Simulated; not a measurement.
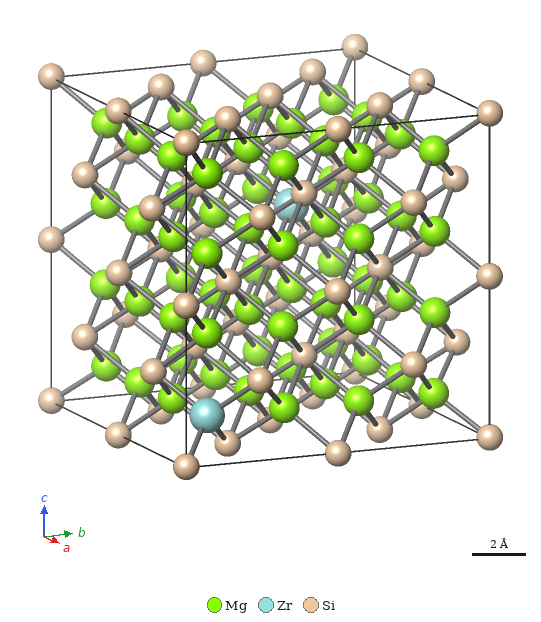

Fig. 1: The structure as given in the input (ball-and-stick view of the cell of the calculation, seen slightly off an axis). An atom can appear more than once, as a periodic image. Near neighbours in the periodic cell (some may lie outside the picture): Mg has 4 Si at 2.71 to 2.80 Å; Zr has 4 Si at 2.65 to 2.68 Å; Si has 7 Mg at 2.74 to 2.80 Å and 1 Zr at 2.65 to 2.68 Å; Si has 8 Mg at 2.71 to 2.76 Å.

**Single-point calculation, with input and output: Mg62Zr2Si32 (part 1 of 2)**

System: Mg62Zr2Si32 (defect cell, 96 atoms in the cell).
Method: DFT, r2SCAN, PAW, plane waves.

Log:
```
Pseudopotentials: kind: paw
Functional definition: r2SCAN
  parameter k0 = 0.174
  parameter k1 = 0.065
  parameter a1 = 4.9479
  exchange = r2scan_x(k0 = k0, k1 = k1, a1 = a1)
  correlation = r2scan_c
Crystal: 96 atoms, lattice volume = 2024.044 Å³
Basis set: ecut = 500 eV, 51435 PW (Γ), exchange–correlation on 384×384×384 points (64 copies of the dense FFT grid, shifted against one another)
Bands: 482, of which v1, the nominal top of the filled ones, is band 386 counted from 1 (385 counted from 0)
Symmetry: 1 space group operations
k-points: 1
Non-local potential: Mg, projectors of the file, l = 0: 3, l = 1: 2, l = 2: 1
Non-local potential: Zr, projectors of the file, l = 0: 3, l = 1: 2, l = 2: 2, l = 3: 2
Non-local potential: Si, projectors of the file, l = 0: 2, l = 1: 2, l = 2: 2
PAW form: soft (Blöchl's): semilocal exchange-correlation on the pseudo side does not see the compensation charge
PAW frozen core: Mg, regenerated for the run's functional (the file was generated under x = pbe(κ = 0.804, μ = 0.2195149727645171), c = pbe(β = 0.06672455060314922))
PAW frozen core: Zr, regenerated for the run's functional (the file was generated under x = pbe(κ = 0.804, μ = 0.2195149727645171), c = pbe(β = 0.06672455060314922))
PAW frozen core: Si, regenerated for the run's functional (the file was generated under x = pbe(κ = 0.804, μ = 0.2195149727645171), c = pbe(β = 0.06672455060314922))
PAW one-centre angular grid: Mg, 302 points (default); XC on 224 Gauss nodes
PAW one-centre angular grid: Zr, 590 points (default); XC on 160 Gauss nodes
PAW one-centre angular grid: Si, 302 points (default); XC on 160 Gauss nodes
Initial density: superposition of atomic densities (neutral atoms: chi_scale 0, normalization atom), corrected by the library's trained network
Initial wavefunctions: pseudopotential atomic-orbital guess
Functional: x = r2scan, c = r2scan; τ floored in thin density (d = 2e-4 eV/Å³)
SCF iter   1: F=—  HF=-148295.352234 eV  |F-HF|=—  |Δ(HF+E_count)|=         —  Δρ=7.42e-3  dr2=1.60e0  dr2_τ=1.79e-1  ethr=1.77e-3  ⟨swp⟩=7.0  Hψ=1796  notcnv=0  defer=49
preconditioner: auto → Resta (q_TF=auto, 2.323 Å⁻¹)  ε∞=4.9  [insulator: Δε(μ)=0.091 eV  Ē_g=6.761 eV  σ=0.010 eV  W_gap=0.98  n_scr=436 (ndim 8)  ℏωp=13.3 eV  f_vac=0.006  D(μ)=5.43/eV (n_scr^D=6)  ε∞_Penn≈4.9]
SCF iter   2: F=—  HF=-148295.943382 eV  |F-HF|=—  |Δ(HF+E_count)|=   5.91e-1  Δρ=3.12e-3  dr2=3.25e-1  dr2_τ=2.33e-2  ethr=2.08e-4  ⟨swp⟩=4.0  Hψ=958  notcnv=0  defer=87
SCF iter   3: F=—  HF=-148295.921551 eV  |F-HF|=—  |Δ(HF+E_count)|=   2.18e-2  Δρ=1.61e-3  dr2=1.63e-1  dr2_τ=6.97e-3  ethr=4.21e-5  ⟨swp⟩=3.0  Hψ=545  notcnv=0  defer=87
SCF iter   4: F=—  HF=-148295.912552 eV  |F-HF|=—  |Δ(HF+E_count)|=   9.00e-3  Δρ=6.07e-4  dr2=1.28e-2  dr2_τ=2.18e-4  ethr=2.11e-5  ⟨swp⟩=3.0  Hψ=548  notcnv=0  defer=87
SCF iter   5: F=—  HF=-148295.911301 eV  |F-HF|=—  |Δ(HF+E_count)|=   1.25e-3  Δρ=1.71e-4  dr2=3.21e-3  dr2_τ=4.13e-5  ethr=1.66e-6  ⟨swp⟩=2.0  Hψ=727  notcnv=0  defer=87
SCF iter   6: F=—  HF=-148295.913658 eV  |F-HF|=—  |Δ(HF+E_count)|=   2.36e-3  Δρ=2.91e-4  dr2=1.61e-2  dr2_τ=2.13e-4  ethr=4.15e-7  ⟨swp⟩=2.0  Hψ=727  notcnv=0  defer=87  recentre
SCF iter   7: F=—  HF=-148295.911287 eV  |F-HF|=—  |Δ(HF+E_count)|=   2.37e-3  Δρ=3.46e-5  dr2=3.88e-5  dr2_τ=5.23e-7  ethr=4.15e-7  ⟨swp⟩=2.0  Hψ=480  notcnv=0  defer=87
SCF iter   8: F=—  HF=-148295.915707 eV  |F-HF|=—  |Δ(HF+E_count)|=   4.42e-3  Δρ=8.45e-6  dr2=1.46e-6  dr2_τ=5.74e-8  ethr=5.02e-9  ⟨swp⟩=2.0  Hψ=618  notcnv=0  defer=87
SCF iter   9: F=—  HF=-148295.915708 eV  |F-HF|=—  |Δ(HF+E_count)|=   9.52e-7  Δρ=2.31e-6  dr2=3.07e-7  dr2_τ=5.65e-9  ethr=1.89e-10  ⟨swp⟩=2.0  Hψ=532  notcnv=0  defer=87
SCF iter  10: F=-148295.915708 eV  HF=-148295.915709 eV  |F-HF|=4.95e-8  |Δ(HF+E_count)|=   7.42e-8  Δρ=9.26e-7  dr2=7.98e-8  dr2_τ=1.08e-9  ethr=1.30e-11  ⟨swp⟩=16.0  Hψ=3199  notcnv=0
SCF 1 converged in 10 iterations: F = -148295.915708 eV  dr2 = 7.98e-8
  greatest PAW one-centre occupation: 1.000 electrons in one spin orbital (limit 2), on the Mg atom at site 42 (counted from 0), in its partial waves of l = 0
```

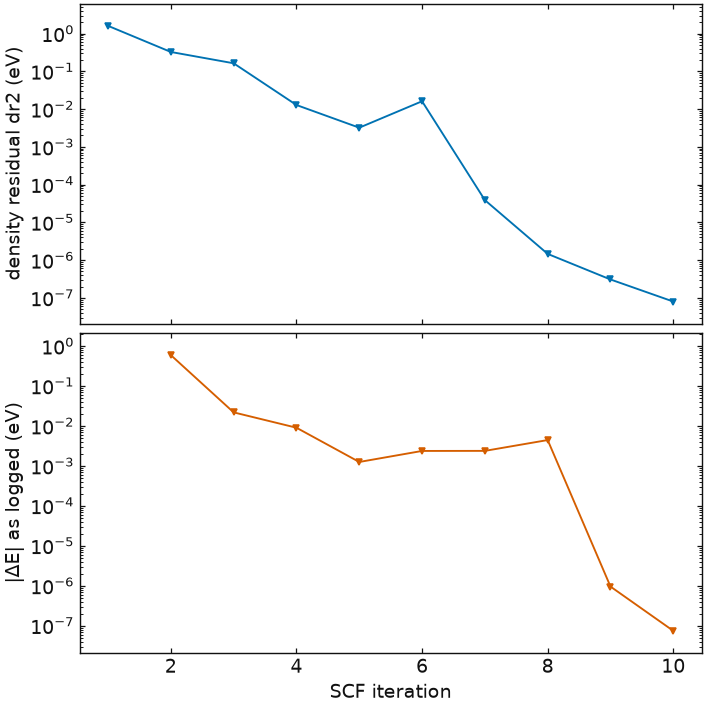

Fig. 2: Convergence of the self-consistent field: density residual dr2 and size of the energy change against the SCF iteration. The residual comes down, with one marked jump up, by a factor of about 5, at step 6.

```
NSCF: frozen V_eff on 1 k-points
SCF converged after 10 iterations
Free energy (F): -148295.915708 eV
Harris-Foulkes:  -148295.915709 eV  (|F-HF|=4.95e-8)
Internal energy: -148295.908010 eV  (E = F + TS)
E sigma→0 (E₀):  -148295.911859 eV
Entropy (-TS):   -0.007698 eV (-0.080 meV/atom)
Fermi energy:    6.677287 eV
--- Per-component energies (eV) ---
  E_band       = -22912.127719
  E_kinetic    = 6602.932673
  E_local      = -106656.764969  (includes V_loc(G=0)·N_el)
  E_nonlocal   = 6901.947004
  E_hartree    = 38675.435734
  E_xc         = -3628.899345
  E_vxc        = -4428.264877  (∫ρ·V_xc dr)
  E_paw        = -40932.439468  (= ΣΔE_a)
  E_vpaw       = -2922.736190  (= ΣTr[D̂ρ^β])
  E_aug_tail   = 0.000088  (compensation charges beyond the density's cutoff)
  E_vtau       = 239.881306  (kinetic-family band-sum trace: ∫τ·v_τ [+ j·A + Jᵃ·Aᵃ] dr)
  E_ewald      = -49253.719482
  E_core_change = -4.400244  (= ΣΔE_core)
  E_smearing   = -0.007698  (= −TS)
  E_closure    = 0.000000  (closes the sum)
  Σ components = -148295.915708   (vs F -148295.915708, Δ=0.00e0)
--- Forces (eV/Å), atoms counted from 1 ---
  atom   1  Mg    -0.00525045     0.01407416     0.01273385
  atom   2  Mg     0.01303336     0.00087557     0.00590993
  atom   3  Mg     0.01216159     0.00424778    -0.00573399
  atom   4  Mg     0.00648882     0.00904042    -0.00254442
  atom   5  Mg     0.00433723    -0.00863047     0.01395457
  atom   6  Mg    -0.01582652     0.00713633     0.00724168
  atom   7  Mg    -0.00725127    -0.00269966    -0.00142058
  atom   8  Mg    -0.00546870    -0.00103004     0.02581012
  atom   9  Mg    -0.00989614    -0.01090775    -0.00296416
  atom  10  Mg    -0.01533199    -0.01123881    -0.00603442
  atom  11  Mg    -0.01603783    -0.00060068    -0.00298889
  atom  12  Mg    -0.01273311    -0.01474338     0.00006444
  atom  13  Mg    -0.00520425    -0.01028975     0.02922104
  atom  14  Mg     0.00070548    -0.00284994    -0.00537346
  atom  15  Mg    -0.00107994    -0.00256170    -0.00456458
  atom  16  Mg    -0.01216718    -0.00211240    -0.01373283
  atom  17  Mg    -0.00171861     0.01778628    -0.01143723
  atom  18  Mg    -0.01542433    -0.00277580    -0.01063454
  atom  19  Mg    -0.01517986    -0.00733274    -0.01255012
  atom  20  Mg    -0.01130209     0.03552887    -0.01274290
  atom  21  Mg    -0.00783612    -0.00813304    -0.02540689
  atom  22  Mg    -0.00762791    -0.00369688     0.00046219
  atom  23  Mg     0.04928213    -0.00589066    -0.00433493
  atom  24  Mg    -0.00887295     0.00991038     0.00671073
  atom  25  Mg    -0.01243109     0.00441639     0.00684489
  atom  26  Mg    -0.01671313     0.02036673     0.02824289
  atom  27  Mg    -0.00077380     0.02706981     0.03833261
  atom  28  Mg    -0.01655231     0.00724834     0.00130493
  atom  29  Mg    -0.01437018    -0.00398428     0.00557094
  atom  30  Mg     0.04788128    -0.00641410    -0.00920537
  atom  31  Mg     0.02875529    -0.01434007    -0.02019570
  atom  32  Mg    -0.00605556    -0.00099735    -0.01177742
  atom  33  Mg    -0.00118184    -0.01533456    -0.00834059
  atom  34  Mg    -0.00153858    -0.00744044     0.00580652
  atom  35  Mg    -0.00400380    -0.00036980    -0.00420906
  atom  36  Mg    -0.00006906    -0.00717289    -0.02304318
  atom  37  Mg    -0.00588426    -0.02702034    -0.00479546
  atom  38  Mg     0.02468612    -0.00368499     0.00422907
  atom  39  Mg     0.01339215    -0.01389879    -0.00343643
  atom  40  Mg     0.02365992    -0.00040235     0.01971125
  atom  41  Mg     0.00451346    -0.01172247     0.01121649
  atom  42  Mg    -0.00941379     0.05344799    -0.00229671
  atom  43  Mg    -0.00766391     0.04823265    -0.00745610
  atom  44  Mg     0.00298865    -0.01528698     0.00723380
  atom  45  Mg     0.02970752     0.00123487     0.03006323
  atom  46  Mg    -0.00148305    -0.00906508     0.00613722
  atom  47  Mg     0.01025137     0.00370581    -0.01072676
  atom  48  Mg     0.00743296     0.01853989    -0.00965466
  atom  49  Mg     0.02825817     0.01743701    -0.00734771
  atom  50  Mg    -0.00754759     0.00146997     0.05322896
  atom  51  Mg    -0.00235906    -0.01142139     0.04683837
  atom  52  Mg     0.02741631     0.03046838    -0.01070154
  atom  53  Mg     0.00215015     0.00435445    -0.01617521
  atom  54  Mg     0.00642180     0.00319224    -0.01058450
  atom  55  Mg     0.00619702     0.00816904     0.00435344
  atom  56  Mg     0.00278154    -0.00038984    -0.01435392
  atom  57  Mg     0.00510208    -0.01470411    -0.00602330
  atom  58  Mg    -0.01373600    -0.00304471     0.00043057
  atom  59  Mg    -0.00783178    -0.00213594    -0.01108263
  atom  60  Mg    -0.00398675    -0.01073630    -0.00112178
  atom  61  Mg    -0.00604987    -0.00020323    -0.01618713
  atom  62  Mg     0.01167308     0.00004378     0.00975128
  atom  63  Zr    -0.03681969    -0.02334705    -0.02990267
  atom  64  Zr    -0.02266174    -0.03215040    -0.02366033
  atom  65  Si     0.08175144    -0.07975563    -0.08583098
  atom  66  Si    -0.00732237     0.01207476    -0.00287839
  atom  67  Si    -0.01069333    -0.00976356     0.00940577
  atom  68  Si     0.00595053     0.00343376     0.00156960
  atom  69  Si     0.00260695    -0.00248327    -0.01717262
  atom  70  Si    -0.01405852    -0.00859811     0.02372291
  atom  71  Si    -0.00866147     0.02166505    -0.01123735
  atom  72  Si     0.07306647    -0.08478333    -0.08654376
  atom  73  Si    -0.01191551    -0.01993685     0.01952631
  atom  74  Si    -0.00670273     0.00291257    -0.00827094
  atom  75  Si     0.01049652    -0.01290705    -0.00344777
  atom  76  Si    -0.08566872     0.06814333    -0.08501520
  atom  77  Si    -0.08683293     0.06395019    -0.08307233
  atom  78  Si     0.01752150    -0.01136802    -0.01035840
  atom  79  Si     0.00271875     0.00601169     0.00210792
  atom  80  Si    -0.01094795    -0.01609948     0.01893565
  atom  81  Si    -0.00269982     0.01829297    -0.01159655
  atom  82  Si     0.01762491    -0.00796163    -0.00382829
  atom  83  Si    -0.00337636    -0.00875329     0.00908576
  atom  84  Si    -0.08102497    -0.07675001     0.08282879
  atom  85  Si    -0.08124638    -0.08535007     0.07670147
  atom  86  Si    -0.00538708    -0.00196153     0.00984564
  atom  87  Si     0.02842627    -0.00942736    -0.00559098
  atom  88  Si    -0.00693078     0.01523516    -0.00721336
  atom  89  Si     0.08885632     0.08202860     0.09484475
  atom  90  Si     0.00699085     0.00270644    -0.00959131
  atom  91  Si     0.01221141     0.00539385     0.00669834
  atom  92  Si    -0.00349355     0.01330796    -0.00115624
  atom  93  Si     0.00041050     0.00107685     0.00186022
  atom  94  Si    -0.00210448     0.00005377    -0.00399803
  atom  95  Si    -0.00551255     0.01083542     0.00095969
  atom  96  Si     0.08994557     0.09151095     0.08202496
  max |Σ_I F_I| component: 6.01e-5 eV/Å
--- Band table (eV) ---
```

The r2SCAN single point behind this (96 atoms in its input) took 12 s of wall time on one NVIDIA H100 GPU, with 4 threads of AMD EPYC 7R13. The command was `dft run in.yaml --threads 4 --pin off --max-ram 42750MiB --runs-dir r --events-out ev --progress --plain --backend cuda --devices 0, --max-vram 37GiB`. The host was shared, so the time is rough. The program was a development build.
